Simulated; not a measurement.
# interstitial Si in Si: molecular dynamics

Aim: see whether the interstitial stays in its void or moves on. The start is relaxed first. Runs: 180 steps of 12 fs under a Langevin thermostat at 900 K; 290 steps of 2 fs at constant energy, with velocities drawn for 1260 K. The host cell (diamond) has 16 atoms; the extra atom is the last.

All numbers below are computed with an electronic-structure code (DFT PBE+D3(BJ), plane waves, PAW, scalar-relativistic, no spin polarisation).

## Step 1: Starting point

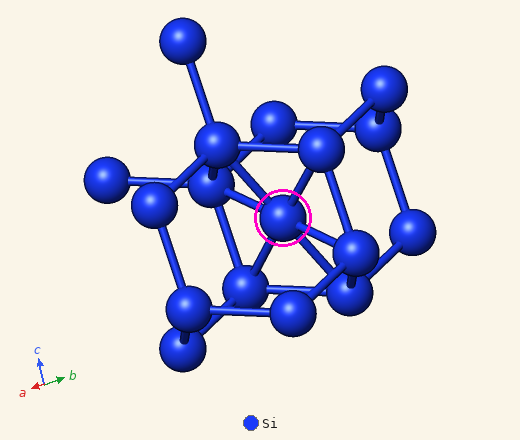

The starting structure, seen slightly off an axis (silicon blue). Each atom of the cell is drawn once, at one copy chosen for all pictures, so bonds across the cell's faces may be missing. Ringed: Si17.

As a file:

```
Si
1.0
     0.00000    5.43000    5.43000
     5.43000    0.00000    5.43000
     5.43000    5.43000    0.00000
Si
17
Direct
  0.00000 0.00000 0.00000
  0.12500 0.12500 0.12500
  0.00000 0.00000 0.50000
  0.12500 0.12500 0.62500
  0.00000 0.50000 0.00000
  0.12500 0.62500 0.12500
  0.00000 0.50000 0.50000
  0.12500 0.62500 0.62500
  0.50000 0.00000 0.00000
  0.62500 0.12500 0.12500
  0.50000 0.00000 0.50000
  0.62500 0.12500 0.62500
  0.50000 0.50000 0.00000
  0.62500 0.62500 0.12500
  0.50000 0.50000 0.50000
  0.62500 0.62500 0.62500
  0.06171 0.81016 0.31546
```

## Step 2: Relaxing the start

input.yaml reads:

```yaml
accuracy: low
crystal:
  lattice:
    - [0.0, 5.43, 5.43]
    - [5.43, 0.0, 5.43]
    - [5.43, 5.43, 0.0]
  atoms:
    - { symbol: Si, position: [0.0, 0.0, 0.0] }
    - { symbol: Si, position: [0.125, 0.125, 0.125] }
    - { symbol: Si, position: [0.0, 0.0, 0.5] }
    - { symbol: Si, position: [0.125, 0.125, 0.625] }
    - { symbol: Si, position: [0.0, 0.5, 0.0] }
    - { symbol: Si, position: [0.125, 0.625, 0.125] }
    - { symbol: Si, position: [0.0, 0.5, 0.5] }
    - { symbol: Si, position: [0.125, 0.625, 0.625] }
    - { symbol: Si, position: [0.5, 0.0, 0.0] }
    - { symbol: Si, position: [0.625, 0.125, 0.125] }
    - { symbol: Si, position: [0.5, 0.0, 0.5] }
    - { symbol: Si, position: [0.625, 0.125, 0.625] }
    - { symbol: Si, position: [0.5, 0.5, 0.0] }
    - { symbol: Si, position: [0.625, 0.625, 0.125] }
    - { symbol: Si, position: [0.5, 0.5, 0.5] }
    - { symbol: Si, position: [0.625, 0.625, 0.625] }
    - { symbol: Si, position: [0.061705, 0.8101635, 0.3154616] }
basis:
  ecutwfc: 420.0
kpoints:
  mp_grid: { grid: [2, 2, 2] }
hamiltonian:
  xc: pbe
  dispersion: d3bj
  pseudopotentials: { kind: paw, paw: { folder: soft_1 } }
scf:
  occupations: { method: fermi_dirac, width: 0.05 }
  lower_state_search: "off"
relax:
  f_tol: 0.08
  max_steps: 25
  adjacent_minimum: "off"
output:
  write_density: true
  write_potential: true
  elf: true
  volumetric_format: npy
```

Launch:

```sh
$ dft run input.yaml --threads 1 --pin off --max-ram 3072MiB --backend cpu --events-out ev --progress --plain --runs-dir out
```

Output, shortened:

```text
Warning: RAYON_NUM_THREADS=1 ignored (pool sized by the plan → 1); use --threads N
[...]
Pseudopotentials: kind: paw
Pseudopotential: Si, paw, valence charge 4, recommended cutoff 420 eV (normal), <dir>
Functional definition: PBE
[...]
Crystal: 17 atoms, lattice volume = 320.206 Å³
Basis set: ecut = 420 eV, 6231 PW (Γ), exchange–correlation on 108×108×108 points (8 copies of the dense FFT grid, shifted against one another)
Bands: 51, of which v1, the nominal top of the filled ones, is band 34 counted from 1 (33 counted from 0)
Symmetry: 1 space group operations
Space group: P1 (ITA 1), of the structure as read, at distance tolerance 6.8e-5 Å
k-points: 8
[...]
SCF iter   1: F=—  HF=-10811.016958 eV  |F-HF|=—  |Δ(HF+E_count)|=         —  Δρ=4.66e-2  dr2=8.20e0  ethr=3.10e-3  ⟨swp⟩=9.5  Hψ=2499  notcnv=0  defer=32
[...]
relax step   1: F+E_penalty+E_count = -10808.96481667 eV  Δ(F+E_penalty+E_count) = +0.000e0 eV  max|allowed force component| = 2.304e0 eV/Å  Δτ_max = 0.0000 Å  (7 SCF iters, dr2 threshold 1.00e-4 eV, accepted)
[...]
relax step   6: F+E_penalty+E_count = -10809.91808737 eV  Δ(F+E_penalty+E_count) = -1.029e-4 eV  max|allowed force component| = 1.103e-2 eV/Å  Δτ_max = 0.0030 Å  (4 SCF iters, accepted)
[...]
relax step   7: F+E_penalty+E_count = -10809.91819350 eV  Δ(F+E_penalty+E_count) = -1.061e-4 eV  max|allowed force component| = 5.952e-3 eV/Å  Δτ_max = 0.0073 Å  (4 SCF iters, accepted)
[...]
```

## Step 3: The output, continued: start relaxed

Output, continued:

```text
relax step   8: F+E_penalty+E_count = -10809.91960356 eV  Δ(F+E_penalty+E_count) = -1.410e-3 eV  max|allowed force component| = 9.399e-2 eV/Å  Δτ_max = 0.0858 Å  (6 SCF iters, accepted)
preconditioner: auto → Kerker (q_TF=auto, 2.107 Å⁻¹)  [metal: Δε(μ)=0.080 eV  Ē_g=7.943 eV  σ=0.050 eV  W_gap=0.38  n_scr=58 (ndim 8)  ℏωp=17.1 eV  f_vac=0.000  D(μ)=5.14/eV (n_scr^D=26)]
relax step   9: F+E_penalty+E_count = -10809.92501673 eV  Δ(F+E_penalty+E_count) = -5.413e-3 eV  max|allowed force component| = 1.439e-1 eV/Å  Δτ_max = 0.0786 Å  (6 SCF iters, accepted)
preconditioner: auto → Kerker (q_TF=auto, 2.107 Å⁻¹)  [metal: Δε(μ)=0.024 eV  Ē_g=7.934 eV  σ=0.050 eV  W_gap=0.12  n_scr=58 (ndim 8)  ℏωp=17.1 eV  f_vac=0.000  D(μ)=6.42/eV (n_scr^D=26)]
relax step  10: F+E_penalty+E_count = -10809.93986912 eV  Δ(F+E_penalty+E_count) = -1.485e-2 eV  max|allowed force component| = 1.696e-1 eV/Å  Δτ_max = 0.1109 Å  (5 SCF iters, dr2 threshold 2.07e-5 eV, accepted)
preconditioner: auto → Resta (q_TF=auto, 2.107 Å⁻¹)  ε∞=5.7  [insulator: Δε(μ)=0.216 eV  Ē_g=7.933 eV  σ=0.050 eV  W_gap=0.55  n_scr=58 (ndim 8)  ℏωp=17.1 eV  f_vac=0.000  D(μ)=6.69/eV (n_scr^D=50)  ε∞_Penn≈5.7]
relax step  11: F+E_penalty+E_count = -10809.95129457 eV  Δ(F+E_penalty+E_count) = -1.143e-2 eV  max|allowed force component| = 1.188e-1 eV/Å  Δτ_max = 0.0691 Å  (4 SCF iters, dr2 threshold 2.88e-5 eV, accepted)
preconditioner: auto → Kerker (q_TF=auto, 2.107 Å⁻¹)  [metal: Δε(μ)=0.081 eV  Ē_g=7.934 eV  σ=0.050 eV  W_gap=0.36  n_scr=58 (ndim 8)  ℏωp=17.1 eV  f_vac=0.000  D(μ)=6.37/eV (n_scr^D=26)]
relax step  12: F+E_penalty+E_count = -10809.95600918 eV  Δ(F+E_penalty+E_count) = -4.715e-3 eV  max|allowed force component| = 8.183e-2 eV/Å  Δτ_max = 0.1020 Å  (5 SCF iters, dr2 threshold 6.92e-6 eV, accepted)
preconditioner: auto → Kerker (q_TF=auto, 2.107 Å⁻¹)  [metal: Δε(μ)=0.001 eV  Ē_g=7.933 eV  σ=0.050 eV  W_gap=0.00  n_scr=58 (ndim 8)  ℏωp=17.1 eV  f_vac=0.000  D(μ)=6.75/eV (n_scr^D=50)]
relax step  13: F+E_penalty+E_count = -10809.95735566 eV  Δ(F+E_penalty+E_count) = -1.346e-3 eV  max|allowed force component| = 3.294e-2 eV/Å  Δτ_max = 0.0301 Å  (6 SCF iters, accepted)
NSCF: frozen V_eff on 8 k-points
the band table was solved once a step of the walk had ended and its energy, with any forces and stress, was formed, with the checks that follow a solve (2641 applications of the Hamiltonian). They found nothing against the state; the energy, forces and stress were not computed again (output.eigenvalues in the input reference)
Free energy (F): -10809.957356 eV
Harris-Foulkes:  -10809.957356 eV  (|F-HF|=1.89e-10)
Internal energy: -10809.904321 eV  (E = F + TS)
E sigma→0 (E₀):  -10809.930838 eV
Entropy (-TS):   -0.053035 eV (-3.120 meV/atom)
Fermi energy:    7.211116 eV
--- Per-component energies (eV) ---
[...]
  E_band       = 115.005710
  E_kinetic    = 702.648479
  E_local      = -389.392755  (includes V_loc(G=0)·N_el)
  E_nonlocal   = 387.205143
  E_hartree    = 129.150495
  E_xc         = -963.860363
  E_vxc        = -817.205277  (∫ρ·V_xc dr)
  E_paw        = -8696.175081  (= ΣΔE_a)
  E_vpaw       = -26.551363  (= ΣTr[D̂ρ^β])
  E_aug_tail   = 0.000646  (compensation charges beyond the density's cutoff)
  E_ewald      = -1973.833512
  E_disp       = -5.647373  (pairwise vdW)
  E_smearing   = -0.053035  (= −TS)
  E_closure    = 0.000000  (closes the sum)
  Σ components = -10809.957356   (vs F -10809.957356, Δ=0.00e0)
--- Forces (eV/Å), atoms counted from 1 ---
  atom   1  Si     0.01606403     0.00013621    -0.00248899
  atom   2  Si    -0.01282859     0.00011915     0.00443356
  atom   3  Si    -0.00512043    -0.02087862     0.00368224
  atom   4  Si    -0.01361507     0.00544502     0.01888785
  atom   5  Si     0.00386143    -0.00645060    -0.00127832
  atom   6  Si     0.00552827    -0.00619635     0.01233458
  atom   7  Si     0.00345469    -0.01467497     0.00911897
  atom   8  Si     0.00551593    -0.01865971     0.00059463
  atom   9  Si     0.01416787    -0.00250587     0.00028001
  atom  10  Si    -0.00937529     0.02798307     0.01180456
  atom  11  Si     0.01237351     0.01322486    -0.03293617
  atom  12  Si    -0.00362681     0.00086918     0.00338394
  atom  13  Si     0.00449005     0.00102453    -0.01917037
  atom  14  Si    -0.01650279     0.01579913     0.01581336
  atom  15  Si     0.00428917    -0.00940064    -0.01285649
  atom  16  Si     0.00233324    -0.00278095    -0.01596274
  atom  17  Si    -0.01100877     0.01694301     0.00436242
  max |Σ_I F_I| component: 3.54e-6 eV/Å
--- Band table (eV; the first three rows and the last of 8) ---
  k-point 0: bands = ["-5.8229", "-3.4551", "-3.1878", "-3.1865", "-2.9866", "-2.3095", "-1.3330", "-1.3323", "-1.3170", "-1.1735", "-1.1691", "-0.8993", "-0.3488", "-0.2479", "-0.2386", "3.0934", "3.1231", "3.1318", "3.9090", "3.9112", "4.0236", "4.2217", "4.9660", "4.9690", "5.3611", "5.3721", "5.5198", "5.5259", "5.5318", "5.7254", "6.0800", "6.4819", "6.5017", "6.7059", "7.1414", "7.1630", "7.4536", "7.4660", "7.9791", "8.0107", "8.0153", "8.0586", "8.3780", "8.3797", "8.8577", "9.2971", "9.5784", "9.5801", "9.7137", "9.7631", "9.7680"]
  k-point 1: bands = ["-5.3609", "-4.5764", "-3.1994", "-2.9852", "-2.7946", "-2.5940", "-2.5610", "-2.4928", "-0.5888", "-0.1611", "0.1532", "0.2415", "0.3662", "0.4004", "1.4477", "2.4393", "2.4696", "2.6232", "2.8108", "3.1244", "3.1812", "3.1833", "4.0955", "4.1026", "4.3330", "4.4135", "4.5095", "4.6381", "5.4664", "5.7378", "5.8062", "5.8446", "6.3081", "7.0639", "7.3773", "7.9022", "8.1181", "8.2619", "8.5346", "8.5969", "9.5141", "9.6039", "9.7379", "9.9916", "9.9960", "10.4310", "10.6128", "10.7057", "10.8803", "11.2344", "11.4408"]
  k-point 2: bands = ["-5.3626", "-4.5733", "-3.2022", "-2.9818", "-2.7894", "-2.5992", "-2.5600", "-2.4940", "-0.6118", "-0.1451", "0.1597", "0.2510", "0.3491", "0.4021", "1.4515", "2.4540", "2.4777", "2.6235", "2.7982", "3.1302", "3.1751", "3.1809", "4.0929", "4.0994", "4.3348", "4.4217", "4.4974", "4.6555", "5.4293", "5.7331", "5.8203", "5.8471", "6.3248", "7.0364", "7.3811", "7.9122", "8.1402", "8.2505", "8.5274", "8.5939", "9.5160", "9.5894", "9.7596", "9.9786", "9.9974", "10.4113", "10.6311", "10.6989", "10.8760", "11.2322", "11.4502"]
  k-point 7: bands = ["-5.3617", "-4.5752", "-3.2009", "-2.9827", "-2.7919", "-2.5964", "-2.5606", "-2.4936", "-0.6015", "-0.1521", "0.1565", "0.2462", "0.3571", "0.4004", "1.4496", "2.4457", "2.4752", "2.6238", "2.8050", "3.1277", "3.1789", "3.1816", "4.0949", "4.1006", "4.3339", "4.4176", "4.5023", "4.6474", "5.4471", "5.7354", "5.8127", "5.8462", "6.3167", "7.0505", "7.3786", "7.9074", "8.1305", "8.2539", "8.5313", "8.5953", "9.5150", "9.5968", "9.7498", "9.9836", "9.9965", "10.4202", "10.6214", "10.7026", "10.8782", "11.2334", "11.4449"]
--- Relaxed structure (13 steps of the walk, 13 accepted, 0 SCFs on fresh bases) ---
  F+E_penalty+E_count = -10809.95735566 eV   max|allowed force component| = 3.294e-2 eV/Å
  atoms:
    - { symbol: Si, position: [0.0029352877656085574, 0.015980271765139196, -0.03722658748060712] }
    - { symbol: Si, position: [0.11754560925574842, 0.13441889859832062, 0.12461638510234865] }
    - { symbol: Si, position: [0.004367385107421646, 0.014414525869217338, 0.5191775733868335] }
    - { symbol: Si, position: [0.19297596050744723, 0.10139498633744201, 0.6034455688539532] }
    - { symbol: Si, position: [-0.026835771660123048, 0.5084542312178554, 0.009446223267748216] }
    - { symbol: Si, position: [0.11849748802485754, 0.6222554665995601, 0.12429712349588945] }
    - { symbol: Si, position: [0.0054852630135577285, 0.4616506236484848, 0.5176593168828695] }
    - { symbol: Si, position: [0.11960752812849784, 0.6220028927762604, 0.6355427742125894] }
    - { symbol: Si, position: [0.48960434112715806, 0.004651281590415168, 0.0021396254942644966] }
    - { symbol: Si, position: [0.6286114202593488, 0.13236450886340803, 0.10646025892380123] }
    - { symbol: Si, position: [0.5744510991722558, -0.02326695357939773, 0.47353339315975085] }
    - { symbol: Si, position: [0.6301496353415307, 0.13083703068357855, 0.631102847266795] }
    - { symbol: Si, position: [0.49063204868878274, 0.5035775307571491, 0.001032985471574599] }
    - { symbol: Si, position: [0.5999359047587458, 0.633282725571535, 0.1334211243380805] }
    - { symbol: Si, position: [0.49180765494394363, 0.5022299674219756, 0.5048352561922731] }
    - { symbol: Si, position: [0.6312975140608575, 0.6091484620814126, 0.6298223590080648] }
    - { symbol: Si, position: [-0.009363368495638902, 0.8367670497976446, 0.3361553724237714] }
```

Wall time 82 s (1 thread of Arm Neoverse V1, shared host); peak memory 0.54 GiB.

Relaxation path:

```csv
step,energy from step 1 (eV/cell),largest force component (eV/Å)
1,0.0000,2.3037
2,-0.7035,0.9708
3,-0.9353,0.1224
4,-0.9517,0.0710
5,-0.9532,0.0148
6,-0.9533,0.0110
7,-0.9534,0.0060
8,-0.9548,0.0940
9,-0.9602,0.1439
10,-0.9751,0.1696
11,-0.9865,0.1188
12,-0.9912,0.0818
13,-0.9925,0.0329
```

Step 1 is the start.

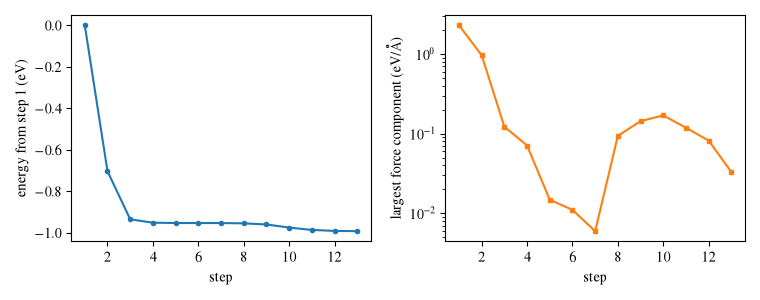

Energy and largest force along the relaxation.

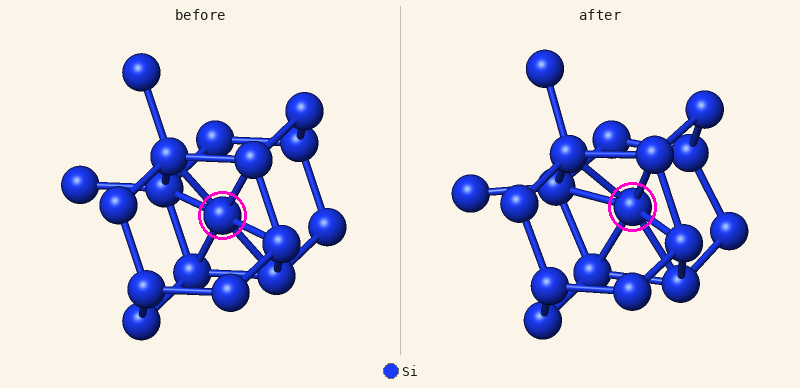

The structure before (left) and after (right), drawn at the same scale. Each atom of the cell is drawn once, at one copy chosen for all pictures, so bonds across the cell's faces may be missing.

Largest move: Si11, 0.47 Å.

## Step 4: Run 1

180 steps of 12 fs under a Langevin thermostat at 900 K, from the relaxed start.

input.yaml reads:

```yaml
accuracy: low
crystal:
  lattice:
    - [0.0, 5.43, 5.43]
    - [5.43, 0.0, 5.43]
    - [5.43, 5.43, 0.0]
  atoms:
    - { symbol: Si, position: [0.00293529, 0.01598027, -0.03722659] }
    - { symbol: Si, position: [0.11754561, 0.1344189, 0.12461639] }
    - { symbol: Si, position: [0.00436739, 0.01441453, 0.51917757] }
    - { symbol: Si, position: [0.19297596, 0.10139499, 0.60344557] }
    - { symbol: Si, position: [-0.02683577, 0.50845423, 0.00944622] }
    - { symbol: Si, position: [0.11849749, 0.62225547, 0.12429712] }
    - { symbol: Si, position: [0.00548526, 0.46165062, 0.51765932] }
    - { symbol: Si, position: [0.11960753, 0.62200289, 0.63554277] }
    - { symbol: Si, position: [0.48960434, 0.00465128, 0.00213963] }
    - { symbol: Si, position: [0.62861142, 0.13236451, 0.10646026] }
    - { symbol: Si, position: [0.5744511, -0.02326695, 0.47353339] }
    - { symbol: Si, position: [0.63014964, 0.13083703, 0.63110285] }
    - { symbol: Si, position: [0.49063205, 0.50357753, 0.00103299] }
    - { symbol: Si, position: [0.5999359, 0.63328273, 0.13342112] }
    - { symbol: Si, position: [0.49180765, 0.50222997, 0.50483526] }
    - { symbol: Si, position: [0.63129751, 0.60914846, 0.62982236] }
    - { symbol: Si, position: [-0.00936337, 0.83676705, 0.33615537] }
basis:
  ecutwfc: 420.0
kpoints:
  mp_grid: { grid: [2, 2, 2] }
hamiltonian:
  xc: pbe
  dispersion: d3bj
  pseudopotentials: { kind: paw, paw: { folder: soft_1 } }
scf:
  occupations: { method: fermi_dirac, width: 0.05 }
  lower_state_search: "off"
  max_iter: 80
md:
  timestep: 12.0
  n_steps: 180
  ensemble: nvt_langevin
  temperature: 900.0
  initial_velocities: maxwell_boltzmann
  seed: 295892
  friction: 0.02
```

Launch:

```sh
$ dft run input.yaml --threads 1 --pin off --max-ram 3072MiB --backend cpu --events-out ev --progress --plain --runs-dir out
```

Output, shortened:

```text
Warning: md: disabling space-group detection — thermal motion breaks the input geometry's symmetry, so no spatial operation reduces the k-mesh or symmetrises the density; time reversal is kept, so that k and −k are solved as one point where they differ and the mesh holds both, and exact [...]
Warning: RAYON_NUM_THREADS=1 ignored (pool sized by the plan → 1); use --threads N
[...]
[... 3 set-up lines as earlier in the session ...]
[...]
Crystal: 17 atoms, lattice volume = 320.206 Å³
[...]
Bands: 51, of which v1, the nominal top of the filled ones, is band 34 counted from 1 (33 counted from 0)
[... 1 set-up line as earlier in the session ...]
k-points: 8
[...]
SCF iter   1: F=—  HF=-10811.492806 eV  |F-HF|=—  |Δ(HF+E_count)|=         —  Δρ=4.48e-2  dr2=6.31e0  ethr=3.10e-3  ⟨swp⟩=9.4  Hψ=2437  notcnv=0  defer=23
[...]
md step     0: t =     0.00 fs  T =   847.1 K  F+E_penalty+E_count = -10809.95735567 eV  E_kin = 1.861344 eV  (9 SCF iters)
[...]
md step     2: t =    24.00 fs  T =   666.4 K  F+E_penalty+E_count = -10808.64595012 eV  E_kin = 1.464262 eV  (8 SCF iters, 5 dispersion substeps)
[...]
md step     3: t =    36.00 fs  T =   791.3 K  F+E_penalty+E_count = -10808.79337616 eV  E_kin = 1.738826 eV  (8 SCF iters, 5 dispersion substeps)
```

## Step 5: The log goes on: dynamics from the start

The log, continued, shortened:

```text
md step     4: t =    48.00 fs  T =   410.6 K  F+E_penalty+E_count = -10807.95432046 eV  E_kin = 0.902241 eV  (8 SCF iters, 5 dispersion substeps)
[...]
md step    16: t =   192.00 fs  T =   800.7 K  F+E_penalty+E_count = -10808.06336724 eV  E_kin = 1.759365 eV  (8 SCF iters, 5 dispersion substeps)
[...]
  atom   3  Si    -1.19102087    -0.23096402    -0.46329584
  atom   4  Si     0.14754866    -0.32002428     1.11299147
  atom   5  Si     0.91198109    -0.13718048     0.39735497
  atom   6  Si    -2.68476155     0.59448573    -0.67009085
  atom   7  Si    -1.57346140    -0.99229528    -1.01145403
  atom   8  Si     0.66273009     0.95721428     1.77789506
[...]
--- MD trajectory: 180 steps, t = 0.0 → 2160.0 fs ---
  final state: T = 980.7 K   F+E_penalty+E_count = -10808.06722053 eV   E_kin = 2.155034 eV
```

It took 20 min on 1 thread of Arm Neoverse V1, shared host; peak memory 0.58 GiB.

[end of part 1 of 3]
